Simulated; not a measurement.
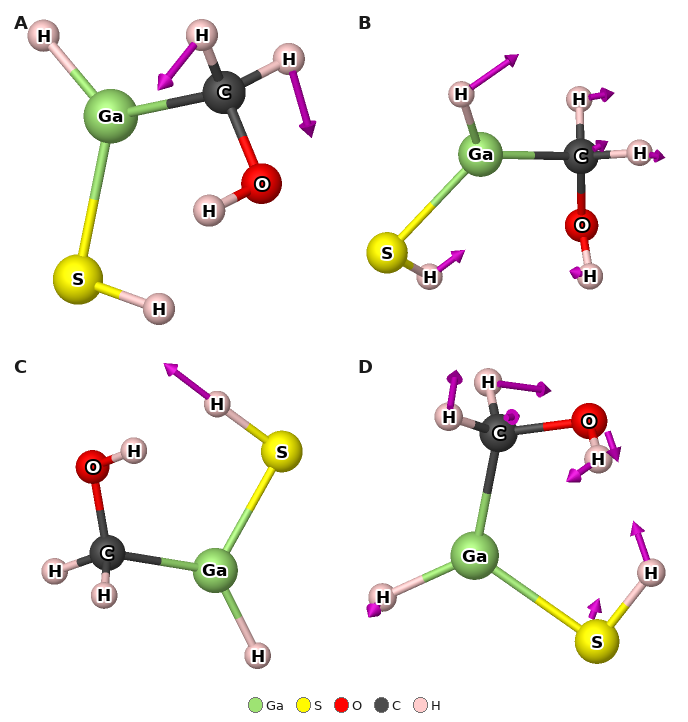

4 normal modes of one molecule or complex, as arrows. Harmonic vibrations computed with RKS PBE0-D4/def2-TZVP at a stationary point of the same level.

Question: Match the panels to the wavenumbers 94 cm⁻¹, 585 cm⁻¹, 1457 cm⁻¹, 2686 cm⁻¹.

Answer: A: 1457 cm⁻¹, H–C–H bending
B: 585 cm⁻¹
C: 2686 cm⁻¹, S–H stretching
D: 94 cm⁻¹

Run time: the PBE0-D4/def2-TZVP vibrational analysis behind this (9 atoms in its input) took 2.2 min (wall time) on 4 threads (processor not recorded). The program was a development build.
